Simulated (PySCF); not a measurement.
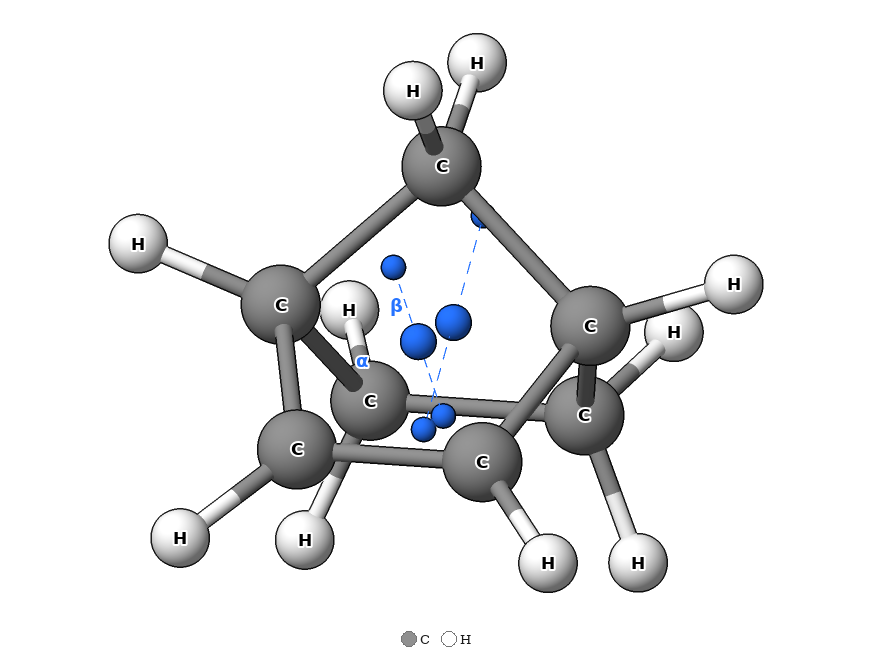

The small points mark where nucleus-independent chemical shifts (NICS) were computed: at the centre of each lettered ring and 1 Å above and below it. The computed structure is the end point of a PBE0-D3(BJ)/def2-SVP optimisation. No frequency run is at hand to confirm it as a minimum. Method: GIAO PBE0/pcSseg-1 NMR shielding, non-relativistic, gas phase (PySCF 2.14.0).

Give NICS(0), NICS(1) and the out-of-plane component NICS(1)zz for each ring (means of the two sides).

| ring | members | NICS(0) | NICS(1) | NICS(1)zz |
| --- | --- | --- | --- | --- |
| α | C5 | −7.0 | −7.8 | −9.8 |
| β | C5 | −8.8 | −6.9 | −11.0 |

Values in ppm.

Cost: the PBE0/pcSseg-1 NMR shielding run behind this (17 atoms in its input) took 19 s on one thread (processor not recorded).
